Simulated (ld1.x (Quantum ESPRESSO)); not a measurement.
**Pseudopotential generation for Ni (part 1 of 2)**

Nickel (Ni, Z = 28), core [Ne], reference valence 3s2 3p6 3d8 4s2 4p0, valence charge 18. Computed at this level: PAW potential, PBE, scalar-relativistic, made with ld1.x (Quantum ESPRESSO) 7.5.

### Log
```
     Program LD1 v.7.5
     --------------------------- All-electron run ----------------------------

     Ni
     scalar relativistic calculation

     atomic number is 28.00
     dft =PBE   lsd =0 sic =0 latt =0  beta=0.20 tr2=1.0E-14
     Exchange-correlation= PBE
                           (   1   4   3   4   0   0   0)
     mesh =1195 r(mesh) =  98.77016 a.u. xmin = -7.00 dx = 0.01250
     1 Ry =  13.60569312 eV, c = 137.03599908

     n l     nl                  e(Ry)          e(Ha)          e(eV)
     1 0     1S 1( 2.00)      -603.5861      -301.7930     -8212.2067
     2 0     2S 1( 2.00)       -72.1633       -36.0817      -981.8319
     2 1     2P 1( 6.00)       -62.0831       -31.0415      -844.6830
     3 0     3S 1( 2.00)        -8.1627        -4.0813      -111.0590
     3 1     3P 1( 6.00)        -5.2469        -2.6235       -71.3877
     3 2     3D 1( 8.00)        -0.6522        -0.3261        -8.8739
     4 0     4S 1( 2.00)        -0.4147        -0.2074        -5.6426
     4 1     4P 1( 0.00)        -0.0900        -0.0450        -1.2251

     final scf error:  5.8E-15 reached in  36 iterations

     Etot =   -3041.077413 Ry,   -1520.538706 Ha,  -41375.966038 eV

     Ekin =    3083.311555 Ry,    1541.655777 Ha,   41950.590818 eV
     Encl =   -7298.922555 Ry,   -3649.461277 Ha,  -99306.900411 eV
     Eh   =    1300.991314 Ry,     650.495657 Ha,   17700.888570 eV
     Exc  =    -126.457726 Ry,     -63.228863 Ha,   -1720.545015 eV

     normalization and overlap integrals

     s(1S/1S) =  1.000000  <r> =   0.0541  <r2> =    0.0039  r(max) =   0.0353
     s(2S/2S) =  1.000000  <r> =   0.2449  <r2> =    0.0708  r(max) =   0.2055
     s(2P/2P) =  1.000000  <r> =   0.2153  <r2> =    0.0569  r(max) =   0.1641
     s(3S/3S) =  1.000000  <r> =   0.7400  <r2> =    0.6327  r(max) =   0.6410
     s(3P/3P) =  1.000000  <r> =   0.7785  <r2> =    0.7159  r(max) =   0.6491
     s(3D/3D) =  1.000000  <r> =   1.0109  <r2> =    1.3884  r(max) =   0.6331
     s(4S/4S) =  1.000000  <r> =   2.8073  <r2> =    9.2343  r(max) =   2.2374
     s(4P/4P) =  1.000000  <r> =   4.3854  <r2> =   23.4935  r(max) =   3.1750

     ------------------------ End of All-electron run ------------------------

     --------------------- Generating PAW atomic setup --------------------

      Generating local potential from pseudized AE potential:
      Matching radius rcloc =   1.0500
      Enforcing V''(0)=0 (lloc=-2)

      Local pseudo, rcloc= 1.044 Estimated cut-off energy=    29.11 Ry

      Computing core charge for nlcc:

       r > 1.11 : true rho core
      Core charge pseudized with two Bessel functions
      Integrated core pseudo-charge :   0.01
      Wfc-us  3S rcutus= 1.445  Estimated cut-off energy=    26.93 Ry
      Wfc-us  4S rcutus= 1.445  Estimated cut-off energy=    55.60 Ry
      Wfc-us  3P rcutus= 1.950  Estimated cut-off energy=    23.60 Ry
      Wfc-us  4P rcutus= 1.950  Estimated cut-off energy=    18.31 Ry
      Wfc-us  3D rcutus= 1.809  Estimated cut-off energy=    35.99 Ry
      Wfc-us  3D rcutus= 1.809  Estimated cut-off energy=    56.35 Ry

     Required augmentation: PSQ   radius:    1.960000

     Q pseudized with Bessel functions
     Expected ecutrho=     260.7952 due to l1=  1   l2=  2

     Estimated PAW energy = -428.645308 Ryd

     The PAW screened D coefficients
    -1.04197     2.47999     0.00000     0.00000     0.00000     0.00000
     2.47999     1.03285     0.00000     0.00000     0.00000     0.00000
     0.00000     0.00000    -4.84992    -0.28912     0.00000     0.00000
     0.00000     0.00000    -0.28912     0.08959     0.00000     0.00000
     0.00000     0.00000     0.00000     0.00000    -1.16363    -0.59695
     0.00000     0.00000     0.00000     0.00000    -0.59695    -0.40228

     The PAW descreened D coefficients (US)
     2.02114    -0.37539     0.00000     0.00000     0.00000     0.00000
    -0.37539    -2.39392     0.00000     0.00000     0.00000     0.00000
     0.00000     0.00000     5.51676     1.13684     0.00000     0.00000
     0.00000     0.00000     1.13684     0.23989     0.00000     0.00000
     0.00000     0.00000     0.00000     0.00000     6.15805     3.51113
     0.00000     0.00000     0.00000     0.00000     3.51113     1.92792

     ------------------- End of pseudopotential generation -------------------

     --------------------------- All-electron run ----------------------------

     Ni
     scalar relativistic calculation

     atomic number is 28.00
     dft = SLA  PW   PBX  PBC   lsd =0 sic =0 latt =0  beta=0.20 tr2=1.0E-14
     Exchange-correlation=  SLA  PW   PBX  PBC
                           (   1   4   3   4   0   0   0)
     mesh =1195 r(mesh) =  98.77016 a.u. xmin = -7.00 dx = 0.01250
     1 Ry =  13.60569312 eV, c = 137.03599908

     n l     nl                  e(Ry)          e(Ha)          e(eV)
     1 0     1S 1( 2.00)      -603.5861      -301.7930     -8212.2067
     2 0     2S 1( 2.00)       -72.1633       -36.0817      -981.8319
     2 1     2P 1( 6.00)       -62.0831       -31.0415      -844.6830
     3 0     3S 1( 2.00)        -8.1627        -4.0813      -111.0590
     3 1     3P 1( 6.00)        -5.2469        -2.6235       -71.3877
     3 2     3D 1( 8.00)        -0.6522        -0.3261        -8.8739
     4 0     4S 1( 2.00)        -0.4147        -0.2074        -5.6426
     4 1     4P 1( 0.00)        -0.0900        -0.0450        -1.2251

     final scf error:  5.8E-15 reached in  36 iterations

     Etot =   -3041.077413 Ry,   -1520.538706 Ha,  -41375.966038 eV

     Ekin =    3083.311555 Ry,    1541.655777 Ha,   41950.590818 eV
     Encl =   -7298.922555 Ry,   -3649.461277 Ha,  -99306.900411 eV
     Eh   =    1300.991314 Ry,     650.495657 Ha,   17700.888570 eV
     Exc  =    -126.457726 Ry,     -63.228863 Ha,   -1720.545015 eV

     normalization and overlap integrals

     s(1S/1S) =  1.000000  <r> =   0.0541  <r2> =    0.0039  r(max) =   0.0353
     s(2S/2S) =  1.000000  <r> =   0.2449  <r2> =    0.0708  r(max) =   0.2055
     s(2P/2P) =  1.000000  <r> =   0.2153  <r2> =    0.0569  r(max) =   0.1641
     s(3S/3S) =  1.000000  <r> =   0.7400  <r2> =    0.6327  r(max) =   0.6410
     s(3P/3P) =  1.000000  <r> =   0.7785  <r2> =    0.7159  r(max) =   0.6491
     s(3D/3D) =  1.000000  <r> =   1.0109  <r2> =    1.3884  r(max) =   0.6331
     s(4S/4S) =  1.000000  <r> =   2.8073  <r2> =    9.2343  r(max) =   2.2374
     s(4P/4P) =  1.000000  <r> =   4.3854  <r2> =   23.4935  r(max) =   3.1750

     ------------------------ End of All-electron run ------------------------

     Computing logarithmic derivative in   2.14163

       Warning: n=3, l=1 expected 1 nodes, found 0
       Setting wfc to zero for this iteration
       (This warning will only be printed once per wavefunction)

       Zero norm: self consistency problem; state:  5 (l=  1, j=0.0)
     Computing logarithmic derivative in   2.14163
     Computing the partial wave expansion
     R is outside the sphere for l=    0 j= 0.00
     R is outside the sphere for l=    0 j= 0.00
     R is outside the sphere for l=    1 j= 0.00
     R is outside the sphere for l=    1 j= 0.00
     R is outside the sphere for l=    2 j= 0.00
     R is outside the sphere for l=    2 j= 0.00

     ---------------------- Testing the pseudopotential ----------------------

     Ni
     scalar relativistic calculation

     atomic number is 28.00   valence charge is 18.00
     dft = SLA  PW   PBX  PBC   lsd =0 sic =0 latt =0  beta=0.20 tr2=1.0E-14
     mesh =1195 r(mesh) =  98.77016 xmin = -7.00 dx = 0.01250

     n l     nl             e AE (Ry)        e PS (Ry)    De AE-PS (Ry)
     1 0     3S   1( 2.00)       -8.16269       -8.16264       -0.00005
     2 1     3P   1( 6.00)       -5.24690       -5.24686       -0.00004
     3 2     3D   1( 8.00)       -0.65222       -0.65219       -0.00003
     2 0     4S   1( 2.00)       -0.41473       -0.41472       -0.00001
     3 1     4P   1( 0.00)       -0.09004       -0.09004        0.00000

     eps = 5.0E-16  iter =  6

     Etot =   -3041.077413 Ry,   -1520.538706 Ha,  -41375.966038 eV
     Etotps =  -428.645302 Ry,    -214.322651 Ha,   -5832.016438 eV

     Ekin =     380.268548 Ry,     190.134274 Ha,    5173.817162 eV
     Encl =    -978.863330 Ry,    -489.431665 Ha,  -13318.114080 eV
     Ehrt =     296.407321 Ry,     148.203661 Ha,    4032.827053 eV
     Ecxc =    -126.457841 Ry,     -63.228920 Ha,   -1720.546573 eV
     (Ecc =      -0.002022 Ry,      -0.001011 Ha,      -0.027506 eV)

     ---------------------- End of pseudopotential test ----------------------
```

### Output of the test run (extracts)
```
     ---------------------- Testing the pseudopotential ----------------------

     Ni
     scalar relativistic calculation

     atomic number is 28.00   valence charge is 18.00
     dft =SLA  PW   PBX  PBC   lsd =0 sic =0 latt =0  beta=0.20 tr2=1.0E-14
     mesh =1195 r(mesh) =  98.77016 xmin = -7.00 dx = 0.01250

     n l     nl             e AE (Ry)        e PS (Ry)    De AE-PS (Ry)
     1 0     3S   1( 2.00)       -8.16269       -8.16264       -0.00005
     2 1     3P   1( 6.00)       -5.24690       -5.24686       -0.00004
     3 2     3D   1( 8.00)       -0.65222       -0.65219       -0.00003
     2 0     4S   1( 2.00)       -0.41473       -0.41472       -0.00001
     3 1     4P   1( 0.00)       -0.09004       -0.09004        0.00000

     eps = 5.0E-16  iter =  6

     Etot =   -3041.077413 Ry,   -1520.538706 Ha,  -41375.966038 eV
     Etotps =  -428.645302 Ry,    -214.322651 Ha,   -5832.016438 eV

     Ekin =     380.268548 Ry,     190.134274 Ha,    5173.817162 eV
     Encl =    -978.863330 Ry,    -489.431665 Ha,  -13318.114080 eV
     Ehrt =     296.407321 Ry,     148.203661 Ha,    4032.827053 eV
     Ecxc =    -126.457841 Ry,     -63.228920 Ha,   -1720.546573 eV
     (Ecc =      -0.002022 Ry,      -0.001011 Ha,      -0.027506 eV)

     ---------------------- End of pseudopotential test ----------------------

     ---------------------- Testing the pseudopotential ----------------------

     Ni
     scalar relativistic calculation

     atomic number is 28.00   valence charge is 18.00
     dft =SLA  PW   PBX  PBC   lsd =0 sic =0 latt =0  beta=0.20 tr2=1.0E-14
     mesh =1195 r(mesh) =  98.77016 xmin = -7.00 dx = 0.01250

     n l     nl             e AE (Ry)        e PS (Ry)    De AE-PS (Ry)
     1 0     3S   1( 2.00)       -8.83216       -8.83118       -0.00098
     2 1     3P   1( 6.00)       -5.91742       -5.91656       -0.00086
     3 2     3D   1( 8.00)       -1.31740       -1.31674       -0.00066
     2 0     4S   1( 1.00)       -0.96899       -0.96917        0.00018
     3 1     4P   1( 0.00)       -0.55731       -0.55731        0.00000

     eps = 7.0E-15  iter = 12

     Etot =   -3040.392221 Ry,   -1520.196111 Ha,  -41366.643535 eV
     Etotps =  -427.959973 Ry,    -213.979986 Ha,   -5822.692056 eV
     dEtot_ae =       0.685191 Ry
     dEtot_ps =       0.685329 Ry,   Delta E=      -0.000138 Ry

     Ekin =     379.695904 Ry,     189.847952 Ha,    5166.025944 eV
     Encl =    -966.378712 Ry,    -483.189356 Ha,  -13148.252200 eV
     Ehrt =     284.788842 Ry,     142.394421 Ha,    3874.749592 eV
     Ecxc =    -126.066006 Ry,     -63.033003 Ha,   -1715.215392 eV
     (Ecc =      -0.002022 Ry,      -0.001011 Ha,      -0.027506 eV)

     ---------------------- End of pseudopotential test ----------------------

     ---------------------- Testing the pseudopotential ----------------------

     Ni
     scalar relativistic calculation

     atomic number is 28.00   valence charge is 18.00
     dft =SLA  PW   PBX  PBC   lsd =0 sic =0 latt =0  beta=0.20 tr2=1.0E-14
     mesh =1195 r(mesh) =  98.77016 xmin = -7.00 dx = 0.01250

     n l     nl             e AE (Ry)        e PS (Ry)    De AE-PS (Ry)
     1 0     3S   1( 2.00)       -9.60968       -9.60746       -0.00222
     2 1     3P   1( 6.00)       -6.69549       -6.69346       -0.00203
     3 2     3D   1( 8.00)       -2.08483       -2.08321       -0.00162
     2 0     4S   1( 0.00)       -1.59120       -1.59176        0.00056
     3 1     4P   1( 0.00)       -1.10409       -1.10409        0.00000

     eps = 7.7E-15  iter = 13

     Etot =   -3039.116953 Ry,   -1519.558476 Ha,  -41349.292622 eV
     Etotps =  -426.684227 Ry,    -213.342114 Ha,   -5805.334659 eV
     dEtot_ae =       1.960460 Ry
     dEtot_ps =       1.961075 Ry,   Delta E=      -0.000615 Ry

     Ekin =     378.551721 Ry,     189.275861 Ha,    5150.458547 eV
     Encl =    -951.604425 Ry,    -475.802213 Ha,  -12947.237783 eV
     Ehrt =     272.016472 Ry,     136.008236 Ha,    3700.972640 eV
     Ecxc =    -125.647995 Ry,     -62.823998 Ha,   -1709.528063 eV
     (Ecc =      -0.002022 Ry,      -0.001011 Ha,      -0.027506 eV)

     ---------------------- End of pseudopotential test ----------------------

     ---------------------- Testing the pseudopotential ----------------------

     Ni
     scalar relativistic calculation

     atomic number is 28.00   valence charge is 18.00
     dft =SLA  PW   PBX  PBC   lsd =0 sic =0 latt =0  beta=0.20 tr2=1.0E-14
     mesh =1195 r(mesh) =  98.77016 xmin = -7.00 dx = 0.01250

     n l     nl             e AE (Ry)        e PS (Ry)    De AE-PS (Ry)
     1 0     3S   1( 2.00)      -11.06764      -11.07362        0.00598  !
     2 1     3P   1( 6.00)       -8.13681       -8.14255        0.00574  !
     3 2     3D   1( 7.00)       -3.45909       -3.46407        0.00499
     2 0     4S   1( 0.00)       -2.46040       -2.46024       -0.00016
     3 1     4P   1( 0.00)       -1.87049       -1.87049        0.00000

     eps = 8.3E-15  iter = 16

     Etot =   -3036.363194 Ry,   -1518.181597 Ha,  -41311.825830 eV
     Etotps =  -423.929510 Ry,    -211.964755 Ha,   -5767.854823 eV
     dEtot_ae =       4.714218 Ry
     dEtot_ps =       4.715792 Ry,   Delta E=      -0.001573 Ry

     Ekin =     375.100777 Ry,     187.550388 Ha,    5103.506057 eV
     Encl =    -924.349401 Ry,    -462.174701 Ha,  -12576.414294 eV
     Ehrt =     249.649735 Ry,     124.824868 Ha,    3396.657685 eV
     Ecxc =    -124.330621 Ry,     -62.165310 Ha,   -1691.604271 eV
     (Ecc =      -0.002022 Ry,      -0.001011 Ha,      -0.027506 eV)

     ---------------------- End of pseudopotential test ----------------------

     ---------------------- Testing the pseudopotential ----------------------

     Ni
     scalar relativistic calculation

     atomic number is 28.00   valence charge is 18.00
     dft =SLA  PW   PBX  PBC   lsd =0 sic =0 latt =0  beta=0.20 tr2=1.0E-14
     mesh =1195 r(mesh) =  98.77016 xmin = -7.00 dx = 0.01250

     n l     nl             e AE (Ry)        e PS (Ry)    De AE-PS (Ry)
     1 0     3S   1( 2.00)       -9.34722       -9.69747        0.35025  !
     2 1     3P   1( 6.00)       -6.41800       -0.87827       -5.53973  !
     3 2     3D   1( 7.00)       -1.76401       -2.06008        0.29607  !
     2 0     4S   1( 2.00)       -1.10187       -0.10726       -0.99461  !
     3 1     4P   1( 0.00)       -0.64399       -0.64399        0.00000

     eps = 3.1E-16  iter = 36

     Etot =   -3039.892641 Ry,   -1519.946321 Ha,  -41359.846405 eV
     Etotps =  -126.725205 Ry,     -63.362602 Ha,   -1724.184243 eV
     dEtot_ae =       1.184771 Ry
     dEtot_ps =     301.920098 Ry,   Delta E=    -300.735326 Ry

     Ekin =     -39.299640 Ry,     -19.649820 Ha,    -534.698838 eV
     Encl =       0.000000 Ry,       0.000000 Ha,       0.000000 eV
     Ehrt =       0.000000 Ry,       0.000000 Ha,       0.000000 eV
     Ecxc =     -87.425565 Ry,     -43.712782 Ha,   -1189.485406 eV
     (Ecc =      -0.002022 Ry,      -0.001011 Ha,      -0.027506 eV)

     ---------------------- End of pseudopotential test ----------------------

     ---------------------- Testing the pseudopotential ----------------------

     Ni
     scalar relativistic calculation

     atomic number is 28.00   valence charge is 18.00
     dft =SLA  PW   PBX  PBC   lsd =0 sic =0 latt =0  beta=0.20 tr2=1.0E-14
     mesh =1195 r(mesh) =  98.77016 xmin = -7.00 dx = 0.01250

     n l     nl             e AE (Ry)        e PS (Ry)    De AE-PS (Ry)
     1 0     3S   1( 2.00)       -7.79144       -7.79012       -0.00132
     2 1     3P   1( 6.00)       -4.88542       -4.88426       -0.00116
     3 2     3D   1( 9.00)       -0.34135       -0.34076       -0.00059
     2 0     4S   1( 1.00)       -0.33017       -0.33090        0.00073
     3 1     4P   1( 0.00)       -0.05529       -0.05529        0.00000

     eps = 4.1E-15  iter = 19

     Etot =   -3041.194656 Ry,   -1520.597328 Ha,  -41377.561212 eV
     Etotps =  -428.761553 Ry,    -214.380776 Ha,   -5833.598108 eV
     dEtot_ae =      -0.117243 Ry
     dEtot_ps =      -0.116251 Ry,   Delta E=      -0.000992 Ry

     Ekin =     380.575371 Ry,     190.287685 Ha,    5177.991706 eV
     Encl =    -984.664484 Ry,    -492.332242 Ha,  -13397.042792 eV
     Ehrt =     302.244701 Ry,     151.122350 Ha,    4112.248643 eV
     Ecxc =    -126.917140 Ry,     -63.458570 Ha,   -1726.795666 eV
     (Ecc =      -0.002022 Ry,      -0.001011 Ha,      -0.027506 eV)

     ---------------------- End of pseudopotential test ----------------------

     ---------------------- Testing the pseudopotential ----------------------

     Ni
     scalar relativistic calculation

     atomic number is 28.00   valence charge is 18.00
     dft =SLA  PW   PBX  PBC   lsd =0 sic =0 latt =0  beta=0.20 tr2=1.0E-14
     mesh =1195 r(mesh) =  98.77016 xmin = -7.00 dx = 0.01250

     n l     nl             e AE (Ry)        e PS (Ry)    De AE-PS (Ry)
     1 0     3S   1( 2.00)       -7.96282       -7.96160       -0.00121
     2 1     3P   1( 6.00)       -5.05242       -5.05129       -0.00113
     3 2     3D   1( 8.50)       -0.48391       -0.48314       -0.00077
     2 0     4S   1( 1.50)       -0.37029       -0.37061        0.00032
     3 1     4P   1( 0.00)       -0.07149       -0.07149        0.00000

     eps = 9.1E-15  iter = 11

     Etot =   -3041.164337 Ry,   -1520.582168 Ha,  -41377.148706 eV
     Etotps =  -428.731887 Ry,    -214.365943 Ha,   -5833.194483 eV
     dEtot_ae =      -0.086924 Ry
     dEtot_ps =      -0.086585 Ry,   Delta E=      -0.000340 Ry

     Ekin =     380.491144 Ry,     190.245572 Ha,    5176.845746 eV
     Encl =    -982.050339 Ry,    -491.025170 Ha,  -13361.475549 eV
     Ehrt =     299.535159 Ry,     149.767580 Ha,    4075.383454 eV
     Ecxc =    -126.707851 Ry,     -63.353925 Ha,   -1723.948134 eV
     (Ecc =      -0.002022 Ry,      -0.001011 Ha,      -0.027506 eV)

     ---------------------- End of pseudopotential test ----------------------

     ---------------------- Testing the pseudopotential ----------------------

     Ni
     scalar relativistic calculation

     atomic number is 28.00   valence charge is 18.00
     dft =SLA  PW   PBX  PBC   lsd =0 sic =0 latt =0  beta=0.20 tr2=1.0E-14
     mesh =1195 r(mesh) =  98.77016 xmin = -7.00 dx = 0.01250

     n l     nl             e AE (Ry)        e PS (Ry)    De AE-PS (Ry)
     1 0     3S   1( 2.00)       -8.30856       -8.83118        0.52263  !
     2 1     3P   1( 6.00)       -5.39320       -5.91656        0.52336  !
     3 2     3D   1( 8.00)       -0.79458       -1.31674        0.52216  !
     2 0     4S   1( 1.00)       -0.50585       -0.96917        0.46332  !
     3 1     4P   1( 1.00)       -0.15545       -0.15545        0.00000

     eps = 7.7E-16  iter = 24

     Etot =   -3040.739645 Ry,   -1520.369823 Ha,  -41371.370482 eV
     Etotps =  -428.115419 Ry,    -214.057709 Ha,   -5824.807011 eV
     dEtot_ae =       0.337767 Ry
     dEtot_ps =       0.529883 Ry,   Delta E=      -0.192116 Ry

     Ekin =     379.540458 Ry,     189.770229 Ha,    5163.910996 eV
     Encl =    -966.378713 Ry,    -483.189356 Ha,  -13148.252206 eV
     Ehrt =     284.788842 Ry,     142.394421 Ha,    3874.749591 eV
     Ecxc =    -126.066006 Ry,     -63.033003 Ha,   -1715.215392 eV
     (Ecc =      -0.002022 Ry,      -0.001011 Ha,      -0.027506 eV)

     ---------------------- End of pseudopotential test ----------------------
```

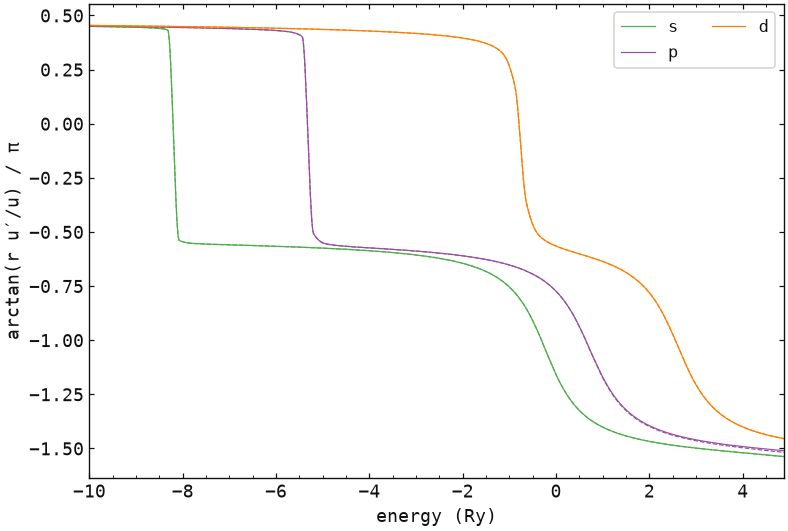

Fig. 1: Unwrapped phase arctan(r u′/u) in units of π against energy, all-electron (solid) and pseudo (dashed); the pseudo phase is matched to the all-electron one at the reference energy. Here u = r R(r). A near-vertical step is a level narrower than the spacing of the points behind the curves.

- Ghost states: the plot shows none: the two phases stay within 0.03 rad of each other in all channels drawn. The separate test gives: no ghost state below the valence levels in the s, p, d, f channels.
- Range over which the phases agree within 0.05 rad: s: over the whole range drawn; p: over the whole range drawn; d: over the whole range drawn.

(Continued in part 2.) Outcome of the run: generated; ld1.x warns of wrong node counts.

The calculation behind this needed 3.6 s of wall time on one thread (processor not recorded).
